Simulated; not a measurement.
# Mo3N2: one candidate structure

Aim: relax Mo3N2 from this start, A-type sesquioxide type (P-3m1, No. 164), and see where it ends.

Method: DFT PBE, scalar-relativistic, plane waves, PAW.

**1. Starting point**

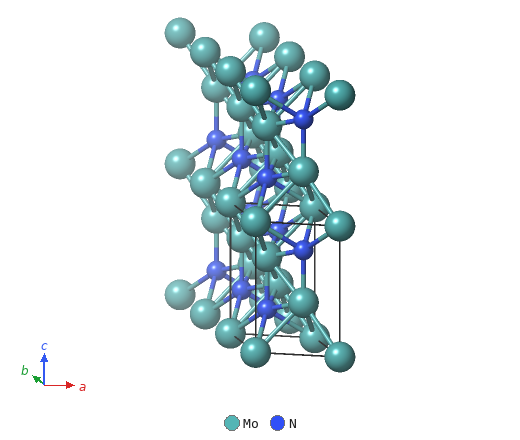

Start, viewed slightly off an axis; molybdenum teal, nitrogen blue. 1×3×2 cells are drawn. Atoms on the faces are drawn again on the opposite ones.

As a file:

```cif
data_structure
_symmetry_space_group_name_H-M 'P-3m1'
_symmetry_Int_Tables_number 164
_cell_length_a 3.4842
_cell_length_b 3.4842
_cell_length_c 5.4208
_cell_angle_alpha 90.000
_cell_angle_beta 90.000
_cell_angle_gamma 120.000
_cell_volume 56.99
loop_
_atom_site_label
_atom_site_type_symbol
_atom_site_symmetry_multiplicity
_atom_site_Wyckoff_symbol
_atom_site_fract_x
_atom_site_fract_y
_atom_site_fract_z
_atom_site_occupancy
Mo1 Mo 1 a 0.00000 0.00000 0.00000 1
Mo2 Mo 2 d 0.33333 0.66667 0.64500 1
N1 N 2 d 0.33333 0.66667 0.24500 1
```

**2. Quick check of gap, pressure and forces**

Input file input.yaml:

```yaml
crystal:
  lattice:
    - [3.4841570488, 0.0, 0.0]
    - [-1.7420785244, 3.0173685151, 0.0]
    - [0.0, 0.0, 5.4207824135]
  atoms:
    - { symbol: Mo, position: [0.0, 0.0, 0.0], spin: 1.0 }
    - { symbol: Mo, position: [0.3333333333, 0.6666666667, 0.645], spin: 1.0 }
    - { symbol: Mo, position: [0.6666666667, 0.3333333333, 0.355], spin: 1.0 }
    - { symbol: "N", position: [0.3333333333, 0.6666666667, 0.245] }
    - { symbol: "N", position: [0.6666666667, 0.3333333333, 0.755] }
basis:
  ecutwfc: 420
kpoints:
  mp_grid: { grid: [6, 6, 4] }
hamiltonian:
  xc: pbe
scf:
  occupations: { method: gaussian, width: 0.1 }
  lower_state_search: "off"
output:
  forces: true
  stress: true
  eigenvalues: true
  populations: true
magnetization:
  spin_polarized: true
```

The program printed, shortened:

```text
Warning: RAYON_NUM_THREADS=1 ignored (pool sized by the plan → 1); use --threads N
[...]
Pseudopotentials: kind: paw
Pseudopotential: Mo, paw, valence charge 14, recommended cutoff 420 eV (normal), Mo.paw
Pseudopotential: N, paw, valence charge 5, recommended cutoff 420 eV (normal), N.paw
Functional definition: PBE
[...]
Crystal: 5 atoms, lattice volume = 56.989 Å³
Basis set: ecut = 420 eV, 1105 PW (Γ), exchange–correlation on 48×48×80 points (8 copies of the dense FFT grid, shifted against one another)
Bands: 33, of which v1, the nominal top of the filled ones, is band 26 counted from 1 (25 counted from 0)
Symmetry: 12 space group operations
Space group: P-3m1 (ITA 164), of the structure as read, at distance tolerance 3.8e-5 Å
Magnetic group: BNS 164.85 (UNI 1315), of the structure as read, at distance tolerance 3.8e-5 Å
k-points: 24 of 144
[...]
WARN: the starting moments were not kept: the SCF closed with an absolute magnetisation of 2.3e-5 μB, where they sum to 3 μB in size (3 sites). That is at most 0.1 of that sum. Measured as dr2_m measures the in/out step, that magnetisation stands 7.0e-11 eV from none, at or under the [...]
E sigma→0 (E₀):  -15633.921885 eV
Entropy (-TS):   -0.022761 eV (-4.552 meV/atom)
Fermi energy:    20.838354 eV
[...]
--- Forces (eV/Å), atoms counted from 1 ---
  atom   1  Mo     0.00000000     0.00000000     0.00000000
  atom   2  Mo     0.00000000     0.00000000     2.30596549
  atom   3  Mo     0.00000000     0.00000000    -2.30596549
  atom   4  N     -0.00000000     0.00000000    -0.17345671
  atom   5  N     -0.00000000    -0.00000000     0.17345671
[...]
--- Stress (GPa, compression-positive) ---
        5.986567      -0.000000       0.000000
        0.000000       5.986567       0.000000
        0.000000       0.000000      21.661310
  P = ⅓ Tr σ = 11.2115 GPa (112.115 kbar)
--- Band table (eV; the first three rows and the last of 48) ---
[...]
--- Löwdin populations: 5 sites ---
  site symbol       q [e]    m [muB]
     0     Mo     13.5620    -0.0000
     1     Mo     13.5451    -0.0000
     2     Mo     13.5451    -0.0000
     3      N      5.5656     0.0000
     4      N      5.5656     0.0000
  spilling = 0.004166 (of n_electrons = 52.000000)
```

Wall time 9 s (1 thread of an Arm CPU, shared host); peak memory 0.35 GiB.

Per atom:

| atom | Löwdin electrons |
| --- | --- |
| Mo1 | 13.56 |
| Mo2 | 13.54 |
| Mo3 | 13.54 |
| N4 | 5.57 |
| N5 | 5.57 |

The Löwdin counts miss 0.22 of the 52 electrons, which the atomic orbitals do not span, so they are no charges.

From the probe: pressure 11.2 GPa, largest force 2.31 eV/Å, gap on this mesh none (metal). With stress or forces this large, a rough relaxation on a coarse mesh goes ahead of the careful one.

**3. Coarse relaxation**

Input file input.yaml:

```yaml
crystal:
  lattice:
    - [3.4841570488, 0.0, 0.0]
    - [-1.7420785244, 3.0173685151, 0.0]
    - [0.0, 0.0, 5.4207824135]
  atoms:
    - { symbol: Mo, position: [0.0, 0.0, 0.0] }
    - { symbol: Mo, position: [0.3333333333, 0.6666666667, 0.645] }
    - { symbol: Mo, position: [0.6666666667, 0.3333333333, 0.355] }
    - { symbol: "N", position: [0.3333333333, 0.6666666667, 0.245] }
    - { symbol: "N", position: [0.6666666667, 0.3333333333, 0.755] }
basis:
  ecutwfc: 420
kpoints:
  mp_grid: { grid: [6, 6, 4] }
hamiltonian:
  xc: pbe
scf:
  occupations: { method: gaussian, width: 0.1 }
  lower_state_search: "off"
output:
  forces: true
  stress: true
  eigenvalues: true
relax:
  adjacent_minimum: "off"
  f_tol: 0.04
  max_steps: 70
  cell: { stress_tol: 0.4 }
```

The program printed:

```text
Warning: RAYON_NUM_THREADS=1 ignored (pool sized by the plan → 1); use --threads N
Engine: dft, aarch64-unknown-linux-gnu
[... 4 set-up lines as earlier in the session ...]
  parameter kappa = 0.804
  parameter beta = 0.06672455060314922
  exchange = pbe_x(kappa = kappa, mu = beta*pi^2/3)
  correlation = pbe_c(beta = beta)
Crystal: 5 atoms, lattice volume = 56.989 Å³
Basis set: ecut = 420 eV, 1105 PW (Γ), exchange–correlation on 48×48×80 points (8 copies of the dense FFT grid, shifted against one another)
Bands: 32, of which v1, the nominal top of the filled ones, is band 26 counted from 1 (25 counted from 0)
[... 2 set-up lines as earlier in the session ...]
k-points: 24 of 144
Non-local potential: Mo, projectors of the file, l = 0: 3, l = 1: 2, l = 2: 2, l = 3: 1
Non-local potential: N, projectors of the file, l = 0: 2, l = 1: 2, l = 2: 1
PAW form: soft (Blöchl's): semilocal exchange-correlation on the pseudo side does not see the compensation charge
PAW one-centre angular grid: Mo, 590 points (default); XC on 64 Gauss nodes
PAW one-centre angular grid: N, 110 points (default); XC on 64 Gauss nodes
Initial density: superposition of atomic densities (neutral atoms: chi_scale 0, normalization atom), corrected by the library's trained network
Initial wavefunctions: pseudopotential atomic-orbital guess
Functional: x = pbe(κ = 0.804, μ = 0.2195149727645171), c = pbe(β = 0.06672455060314922)
SCF iter   1: F=—  HF=-15633.940272 eV  |F-HF|=—  |Δ(HF+E_count)|=         —  Δρ=1.27e-2  dr2=5.53e-2  ethr=1.77e-3  ⟨swp⟩=5.3  Hψ=3002  notcnv=0
preconditioner: auto → Kerker (q_TF=auto, 2.687 Å⁻¹)  [metal: Δε(μ)=0.015 eV  Ē_g=7.527 eV  σ=0.100 eV  W_gap=0.08  n_scr=22 (ndim 8)  ℏωp=26.0 eV  f_vac=0.000  D(μ)=4.53/eV (n_scr^D=54)]
SCF iter   2: F=—  HF=-15633.934160 eV  |F-HF|=—  |Δ(HF+E_count)|=   6.11e-3  Δρ=6.19e-3  dr2=1.12e-2  ethr=1.06e-4  ⟨swp⟩=1.0  Hψ=960  notcnv=0
SCF iter   3: F=—  HF=-15633.933279 eV  |F-HF|=—  |Δ(HF+E_count)|=   8.81e-4  Δρ=1.18e-3  dr2=5.06e-4  ethr=2.16e-5  ⟨swp⟩=2.0  Hψ=953  notcnv=0
SCF iter   4: F=—  HF=-15633.933272 eV  |F-HF|=—  |Δ(HF+E_count)|=   7.38e-6  Δρ=1.90e-4  dr2=3.03e-5  ethr=9.74e-7  ⟨swp⟩=2.5  Hψ=998  notcnv=0
SCF iter   5: F=—  HF=-15633.933266 eV  |F-HF|=—  |Δ(HF+E_count)|=   5.96e-6  Δρ=4.83e-5  dr2=1.66e-6  ethr=5.83e-8  ⟨swp⟩=2.4  Hψ=1005  notcnv=0
SCF iter   6: F=—  HF=-15633.933266 eV  |F-HF|=—  |Δ(HF+E_count)|=   2.03e-7  Δρ=1.06e-5  dr2=1.04e-7  ethr=3.19e-9  ⟨swp⟩=2.3  Hψ=1080  notcnv=0
SCF iter   7: F=-15633.933266 eV  HF=-15633.933266 eV  |F-HF|=6.18e-10  |Δ(HF+E_count)|=   6.88e-9  Δρ=2.57e-6  dr2=3.44e-9  ethr=1.92e-10  ⟨swp⟩=6.9  Hψ=2658  notcnv=0
SCF 1 converged in 7 iterations: F = -15633.933266 eV  dr2 = 3.44e-9
relax step   1: F+E_penalty+E_count = -15633.93326566 eV  Δ(F+E_penalty+E_count) = +0.000e0 eV  max|allowed force component| = 2.306e0 eV/Å  Δτ_max = 0.0000 Å  P = +11.212 GPa  Ω = 56.989 Å³  (7 SCF iters, dr2 threshold 1.00e-7 eV, accepted)
[... from here on, the SCF cycles and remarks between the steps are left out ...]
relax step   2: F+E_penalty+E_count = -15634.32456572 eV  Δ(F+E_penalty+E_count) = -3.913e-1 eV  max|allowed force component| = 1.102e0 eV/Å  Δτ_max = 0.0497 Å  P = -3.653 GPa  Ω = 60.241 Å³  energy of the carried Pulay correction = -6.698e-3 eV  (7 SCF iters, dr2 threshold 5.00e-7 eV, accepted)
relax step   3: F+E_penalty+E_count = -15634.75120476 eV  Δ(F+E_penalty+E_count) = -4.266e-1 eV  max|allowed force component| = 4.058e-1 eV/Å  Δτ_max = 0.0547 Å  P = -2.035 GPa  Ω = 60.734 Å³  energy of the carried Pulay correction = -7.681e-3 eV  (7 SCF iters, dr2 threshold 5.00e-7 eV, accepted)
relax step   4: F+E_penalty+E_count = -15635.06412951 eV  Δ(F+E_penalty+E_count) = -3.129e-1 eV  max|allowed force component| = 4.749e-1 eV/Å  Δτ_max = 0.0359 Å  P = +3.398 GPa  Ω = 60.291 Å³  energy of the carried Pulay correction = -6.797e-3 eV  (6 SCF iters, dr2 threshold 5.00e-7 eV, accepted)
relax step   5: F+E_penalty+E_count = -15635.19852081 eV  Δ(F+E_penalty+E_count) = -1.344e-1 eV  max|allowed force component| = 6.373e-1 eV/Å  Δτ_max = 0.0614 Å  P = +5.332 GPa  Ω = 60.067 Å³  energy of the carried Pulay correction = -6.348e-3 eV  (7 SCF iters, dr2 threshold 5.00e-7 eV, accepted)
relax step   6: F+E_penalty+E_count = -15635.33262157 eV  Δ(F+E_penalty+E_count) = -1.341e-1 eV  max|allowed force component| = 6.280e-1 eV/Å  Δτ_max = 0.0958 Å  P = +2.686 GPa  Ω = 59.651 Å³  energy of the carried Pulay correction = -5.510e-3 eV  (7 SCF iters, dr2 threshold 5.00e-7 eV, accepted)
relax step   7: F+E_penalty+E_count = -15635.48549729 eV  Δ(F+E_penalty+E_count) = -1.529e-1 eV  max|allowed force component| = 6.214e-1 eV/Å  Δτ_max = 0.1309 Å  P = +4.191 GPa  Ω = 58.449 Å³  energy of the carried Pulay correction = -3.055e-3 eV  (7 SCF iters, dr2 threshold 5.00e-7 eV, accepted)
relax step   8: F+E_penalty+E_count = -15635.73591054 eV  Δ(F+E_penalty+E_count) = -2.504e-1 eV  max|allowed force component| = 1.344e0 eV/Å  Δτ_max = 0.1972 Å  P = +3.179 GPa  Ω = 57.593 Å³  energy of the carried Pulay correction = -1.273e-3 eV  (7 SCF iters, dr2 threshold 5.00e-7 eV, accepted)
relax step   9: F+E_penalty+E_count = -15635.08782031 eV  Δ(F+E_penalty+E_count) = +6.481e-1 eV  max|allowed force component| = 3.416e0 eV/Å  Δτ_max = 0.1954 Å  P = +14.398 GPa  Ω = 55.886 Å³  energy of the carried Pulay correction = +2.358e-3 eV  (7 SCF iters, dr2 threshold 5.00e-7 eV, rejected (line search))
relax step  10: F+E_penalty+E_count = -15635.81561519 eV  Δ(F+E_penalty+E_count) = -7.970e-2 eV  max|allowed force component| = 5.459e-1 eV/Å  Δτ_max = 0.0881 Å  P = -8.994 GPa  Ω = 58.891 Å³  energy of the carried Pulay correction = -3.963e-3 eV  (8 SCF iters, accepted)
relax step  11: F+E_penalty+E_count = -15635.98036797 eV  Δ(F+E_penalty+E_count) = -1.648e-1 eV  max|allowed force component| = 2.382e-1 eV/Å  Δτ_max = 0.0068 Å  P = -2.980 GPa  Ω = 57.422 Å³  energy of the carried Pulay correction = -9.148e-4 eV  (6 SCF iters, dr2 threshold 5.00e-7 eV, accepted)
relax step  12: F+E_penalty+E_count = -15636.01858549 eV  Δ(F+E_penalty+E_count) = -3.822e-2 eV  max|allowed force component| = 6.122e-2 eV/Å  Δτ_max = 0.0219 Å  P = +1.503 GPa  Ω = 56.230 Å³  energy of the carried Pulay correction = +1.618e-3 eV  (6 SCF iters, dr2 threshold 5.00e-7 eV, accepted)
relax step  13: F+E_penalty+E_count = -15636.01893124 eV  Δ(F+E_penalty+E_count) = -3.458e-4 eV  max|allowed force component| = 6.295e-2 eV/Å  Δτ_max = 0.0071 Å  P = -0.739 GPa  Ω = 56.641 Å³  energy of the carried Pulay correction = +7.387e-4 eV  (6 SCF iters, dr2 threshold 5.00e-7 eV, accepted)
relax step  14: F+E_penalty+E_count = -15636.01996218 eV  Δ(F+E_penalty+E_count) = -1.031e-3 eV  max|allowed force component| = 1.090e-2 eV/Å  Δτ_max = 0.0015 Å  P = -0.100 GPa  Ω = 56.558 Å³  energy of the carried Pulay correction = +9.145e-4 eV  (6 SCF iters, dr2 threshold 5.00e-7 eV, accepted)
relax step  15: F+E_penalty+E_count = -15636.28238258 eV  Δ(F+E_penalty+E_count) = -2.624e-1 eV  max|allowed force component| = 2.245e-2 eV/Å  Δτ_max = 0.0000 Å  P = +4.416 GPa  Ω = 56.558 Å³  stress off target by 1.24e1 GPa  SCF on the basis re-selected at this cell (its energy is not comparable with the rows above)  (6 SCF iters)
relax step  16: F+E_penalty+E_count = -15636.43890578 eV  Δ(F+E_penalty+E_count) = -1.565e-1 eV  max|allowed force component| = 2.454e-1 eV/Å  Δτ_max = 0.0303 Å  P = +2.856 GPa  Ω = 56.546 Å³  energy of the carried Pulay correction = +2.473e-5 eV  (6 SCF iters, dr2 threshold 5.00e-7 eV, accepted)
relax step  17: F+E_penalty+E_count = -15636.59767609 eV  Δ(F+E_penalty+E_count) = -1.588e-1 eV  max|allowed force component| = 6.867e-1 eV/Å  Δτ_max = 0.0351 Å  P = +2.283 GPa  Ω = 56.302 Å³  energy of the carried Pulay correction = +5.546e-4 eV  (6 SCF iters, dr2 threshold 5.00e-7 eV, accepted)
relax step  18: F+E_penalty+E_count = -15636.74650278 eV  Δ(F+E_penalty+E_count) = -1.488e-1 eV  max|allowed force component| = 5.860e-1 eV/Å  Δτ_max = 0.0116 Å  P = -0.181 GPa  Ω = 56.479 Å³  energy of the carried Pulay correction = +1.645e-4 eV  (6 SCF iters, dr2 threshold 5.00e-7 eV, accepted)
relax step  19: F+E_penalty+E_count = -15636.79531761 eV  Δ(F+E_penalty+E_count) = -4.881e-2 eV  max|allowed force component| = 1.664e-1 eV/Å  Δτ_max = 0.0101 Å  P = +0.129 GPa  Ω = 56.272 Å³  energy of the carried Pulay correction = +6.122e-4 eV  (7 SCF iters, dr2 threshold 5.00e-7 eV, accepted)
relax step  20: F+E_penalty+E_count = -15636.67638222 eV  Δ(F+E_penalty+E_count) = +1.189e-1 eV  max|allowed force component| = 1.404e0 eV/Å  Δτ_max = 0.0606 Å  P = -0.347 GPa  Ω = 56.391 Å³  energy of the carried Pulay correction = +3.522e-4 eV  (6 SCF iters, dr2 threshold 5.00e-7 eV, rejected (line search))
relax step  21: F+E_penalty+E_count = -15636.79962144 eV  Δ(F+E_penalty+E_count) = -4.304e-3 eV  max|allowed force component| = 3.361e-2 eV/Å  Δτ_max = 0.0050 Å  P = +0.108 GPa  Ω = 56.296 Å³  energy of the carried Pulay correction = +5.612e-4 eV  (8 SCF iters, accepted)
relax step  22: F+E_penalty+E_count = -15636.83553642 eV  Δ(F+E_penalty+E_count) = -3.591e-2 eV  max|allowed force component| = 3.308e-2 eV/Å  Δτ_max = 0.0000 Å  P = +0.807 GPa  Ω = 56.296 Å³  stress off target by 1.76e0 GPa  SCF on the basis re-selected at this cell (its energy is not comparable with the rows above)  (6 SCF iters)
relax step  23: F+E_penalty+E_count = -15636.83680998 eV  Δ(F+E_penalty+E_count) = -1.274e-3 eV  max|allowed force component| = 1.180e-2 eV/Å  Δτ_max = 0.0010 Å  P = +0.463 GPa  Ω = 56.339 Å³  energy of the carried Pulay correction = -9.943e-5 eV  (6 SCF iters, dr2 threshold 5.00e-7 eV, accepted)
relax step  24: F+E_penalty+E_count = -15636.83645968 eV  Δ(F+E_penalty+E_count) = +3.503e-4 eV  max|allowed force component| = 5.920e-2 eV/Å  Δτ_max = 0.0019 Å  P = -0.303 GPa  Ω = 56.485 Å³  energy of the carried Pulay correction = -4.124e-4 eV  (6 SCF iters, dr2 threshold 5.00e-7 eV, rejected (line search))
relax step  25: F+E_penalty+E_count = -15636.83677609 eV  Δ(F+E_penalty+E_count) = +3.389e-5 eV  max|allowed force component| = 7.111e-3 eV/Å  Δτ_max = 0.0003 Å  P = +0.007 GPa  Ω = 56.419 Å³  energy of the carried Pulay correction = -2.720e-4 eV  (6 SCF iters, accepted)
relax step  26: F+E_penalty+E_count = -15636.83716339 eV  Δ(F+E_penalty+E_count) = -3.873e-4 eV  max|allowed force component| = 7.150e-3 eV/Å  Δτ_max = 0.0000 Å  P = +0.013 GPa  Ω = 56.419 Å³  stress off target by 9.71e-2 GPa  SCF on the basis re-selected at this cell (its energy is not comparable with the rows above)  (7 SCF iters)
basis re-selected at this cell: Δ(F+E_penalty+E_count) = -3.873e-4 eV, ΔP = +0.007 GPa vs the last step (what re-selecting the basis moved, of the pressure what is left beyond the Pulay correction that the steps carried, after the strain that the cell walked since its last selection, with what the two solves' SCF thresholds leave and, on support functions, any second-order correction that the steps lacked; it is no measure of the basis error at this ecutwfc). This SCF's stress stands 9.71e-2 GPa from its target on what of the cell is left free (relax.cell.stress_tol is 4.00e-1 GPa) and its largest allowed force component is 7.15e-3 eV/Å (relax.f_tol is 4.00e-2 eV/Å): within both
SCF converged after 7 iterations
Free energy (F): -15636.837163 eV
Harris-Foulkes:  -15636.837163 eV  (|F-HF|=3.64e-12)
Internal energy: -15636.816364 eV  (E = F + TS)
E sigma→0 (E₀):  -15636.826764 eV
Entropy (-TS):   -0.020799 eV (-4.160 meV/atom)
Fermi energy:    20.664640 eV
--- Per-component energies (eV) ---
  E_band       = -98.454518
  E_kinetic    = 1587.673975
  E_local      = -2551.778906  (includes V_loc(G=0)·N_el)
  E_nonlocal   = 518.212677
  E_hartree    = 828.673081
  E_xc         = -671.524492
  E_vxc        = -841.247634  (∫ρ·V_xc dr)
  E_paw        = -9857.493091  (= ΣΔE_a)
  E_vpaw       = -468.661087  (= ΣTr[D̂ρ^β])
  E_aug_tail   = 0.000294  (compensation charges beyond the density's cutoff)
  E_ewald      = -5490.579902
  E_smearing   = -0.020799  (= −TS)
  E_closure    = -0.000000  (closes the sum)
  Σ components = -15636.837163   (vs F -15636.837163, Δ=0.00e0)
--- Forces (eV/Å), atoms counted from 1 ---
  atom   1  Mo    -0.00000000    -0.00000000     0.00000000
  atom   2  Mo    -0.00000000     0.00000000     0.00715015
  atom   3  Mo     0.00000000    -0.00000000    -0.00715015
  atom   4  N      0.00000000     0.00000000     0.00216253
  atom   5  N      0.00000000    -0.00000000    -0.00216253
  max |Σ_I F_I| component: 1.39e-17 eV/Å
--- Stress (GPa, compression-positive) ---
       -0.028731       0.000000       0.000000
        0.000000      -0.028731      -0.000000
        0.000000      -0.000000       0.097121
  P = ⅓ Tr σ = 0.0132 GPa (0.132 kbar)
--- Band table (eV; the first three rows and the last of 24) ---
  k-point 0: bands = ["-41.4917", "-40.7822", "-40.6801", "-15.7670", "-15.2026", "-15.0655", "-15.0655", "-14.5796", "-14.3570", "-14.3570", "-14.2767", "-14.2767", "3.6130", "4.6593", "12.2574", "14.2103", "15.6699", "15.6699", "16.5359", "16.7271", "16.7271", "18.5751", "19.0616", "19.0616", "19.1913", "20.4781", "20.4781", "20.5953", "20.8852", "20.8852", "20.9440", "20.9440"]
[... 3 lines left out ...]
--- Relaxed structure (23 steps of the walk, 20 accepted, 3 SCFs on fresh bases) ---
  F+E_penalty+E_count = -15636.83716339 eV   max|allowed force component| = 7.150e-3 eV/Å   (the final SCF, on the basis selected at the relaxed cell)
  cell:  # Å, volume = 56.4195 Å³
    - [2.857471151969043, 0.0, 5.812383609891695e-35]
    - [-1.4287355759845215, 2.4746426081863753, -3.0492650356733626e-33]
    - [9.043124753383635e-35, -5.42587485203018e-33, 7.978745726363107]
  atoms:
    - { symbol: Mo, position: [6.221040834755133e-35, -7.87213622139982e-35, -5.12021577300465e-19] }
    - { symbol: Mo, position: [0.3333333333333333, 0.6666666666666666, 0.645191884250523] }
    - { symbol: Mo, position: [0.6666666666666665, 0.3333333333333333, 0.3548081157494769] }
    - { symbol: N, position: [0.3333333333333333, 0.6666666666666666, 0.18447461248303] }
    - { symbol: N, position: [0.6666666666666665, 0.3333333333333333, 0.8155253875169698] }
```

Wall time 59 s (1 thread of an Arm CPU, shared host); peak memory 0.34 GiB.

Relaxation path:

```
step  E - E(step 1) (eV/cell)  largest force component (eV/Å)  pressure (GPa)  volume (Å³)
   1                   0.0000                          2.3059           11.21        56.99
   2                  -0.3913                          1.1021           -3.65        60.24
   3                  -0.8179                          0.4058           -2.03        60.73
   4                  -1.1309                          0.4749            3.40        60.29
   5                  -1.2653                          0.6373            5.33        60.07
   6                  -1.3994                          0.6280            2.69        59.65
   7                  -1.5522                          0.6214            4.19        58.45
   8                  -1.8026                          1.3438            3.18        57.59
   9                  -1.1546                          3.4163           14.40        55.89
  10                  -1.8823                          0.5459           -8.99        58.89
  11                  -2.0471                          0.2382           -2.98        57.42
  12                  -2.0853                          0.0612            1.50        56.23
  13                  -2.0857                          0.0629           -0.74        56.64
  14                  -2.0867                          0.0109           -0.10        56.56
  15                  -2.3491                          0.0225            4.42        56.56
  16                  -2.5056                          0.2454            2.86        56.55
  17                  -2.6644                          0.6867            2.28        56.30
  18                  -2.8132                          0.5860           -0.18        56.48
  19                  -2.8621                          0.1664            0.13        56.27
  20                  -2.7431                          1.4044           -0.35        56.39
  21                  -2.8664                          0.0336            0.11        56.30
  22                  -2.9023                          0.0331            0.81        56.30
  23                  -2.9035                          0.0118            0.46        56.34
  24                  -2.9032                          0.0592           -0.30        56.49
  25                  -2.9035                          0.0071            0.01        56.42
  26                  -2.9039                          0.0072            0.01        56.42
```

Step 1 is the start. Steps 15, 22, 26 each repeat the geometry before them on a plane-wave basis chosen anew, so the energy can jump there without any move. The walk judges its steps with a correction for the finite basis (Pulay term) that this column leaves out, so accepted steps can climb here and lower ones be refused.

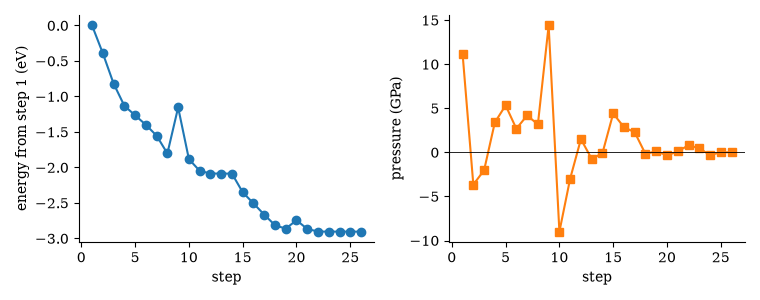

Energy and pressure along the relaxation.

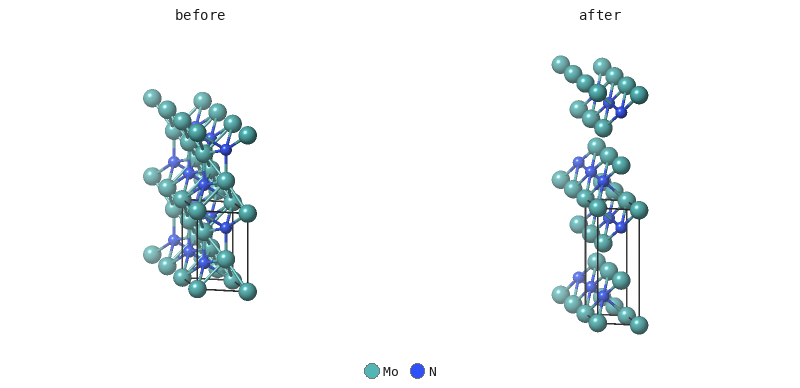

The structure before (left) and after (right) the relaxation, drawn at the same scale.

|  | before | after | change |
| --- | --- | --- | --- |
| a (Å) | 3.484 | 2.857 | -18.0 % |
| b (Å) | 3.484 | 2.857 | -18.0 % |
| c (Å) | 5.421 | 7.979 | +47.2 % |
| volume (Å³/atom) | 11.40 | 11.28 | -1.0 % |
| shortest distance (Å) | 2.098 | 2.137 | +1.9 % |
| space group (0.01 Å) | P-3m1 | P-3m1 | same |

Forces and stress were held to the start's 12 operations: a distortion of lower symmetry was not tested.

(Part 1 of 3 ends here.)
